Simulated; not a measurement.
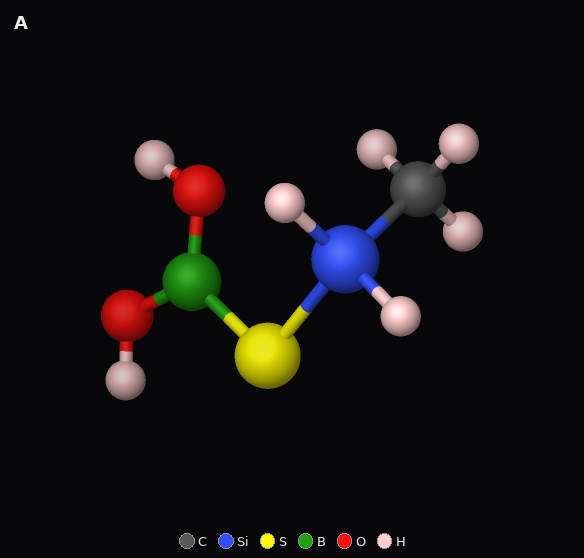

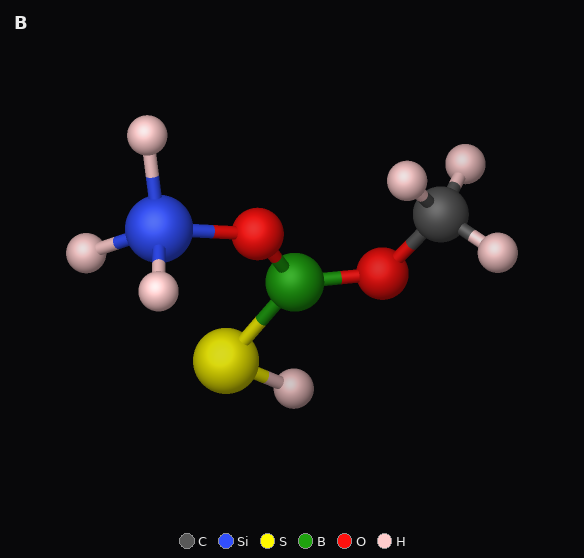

2 stationary structures of one formula. Geometries: PBE0-D4/def2-TZVP. Electronic energies: ωB97M-V/def2-TZVPP, without zero-point energy. No frequency run is at hand to confirm each as a minimum. Each is one conformer, not always the lowest.

> Are they conformers, stereoisomers or constitutional isomers?

They are constitutional isomers of CH7BO2SSi: A `C[SiH2]SB(O)O`, B `COB(S)O[SiH3]`.

> Which structure is the most stable?

A is lowest; B lies 73.7 kJ/mol above it.

Give E(B) − E(A) in kJ/mol at these levels too: CCSD(T)/CBS (MP2 limit from def2-TZVPP and def2-QZVPP plus CCSD(T) − MP2); ωB97X-V/def2-TZVPP; r2SCAN-D4/def2-TZVPP; PBE0-D4/def2-TZVP; ωB97M-V/def2-TZVPP; B2PLYP (frozen core)/def2-TZVPP; RHF-MP2 (frozen core)/def2-QZVPP; PBE-D4/def2-TZVPP.

| level | E(B) − E(A) (kJ/mol) |
| --- | --- |
| CCSD(T)/CBS (MP2 limit from def2-TZVPP and def2-QZVPP plus CCSD(T) − MP2) | +73.2 |
| ωB97X-V/def2-TZVPP | +67.5 |
| r2SCAN-D4/def2-TZVPP | +77.6 |
| PBE0-D4/def2-TZVP | +76.7 |
| ωB97M-V/def2-TZVPP | +73.7 |
| B2PLYP (frozen core)/def2-TZVPP | +64.1 |
| RHF-MP2 (frozen core)/def2-QZVPP | +80.5 |
| PBE-D4/def2-TZVPP | +83.9 |

Timing: 14 of the runs behind this (inputs of 13 atoms) needed 3.7 to 85 s of wall time each (median 5.8 s), on one NVIDIA H100 GPU, with 2 threads of AMD EPYC 7R13. For example: PBE-D4/def2-TZVPP single point (2 runs), 3.7 to 3.8 s each; PBE0-D4/def2-TZVP relaxation (2 runs), 35 to 85 s each. This isn't a like-for-like benchmark. The hosts and some GPUs were shared, and the program was a development build.
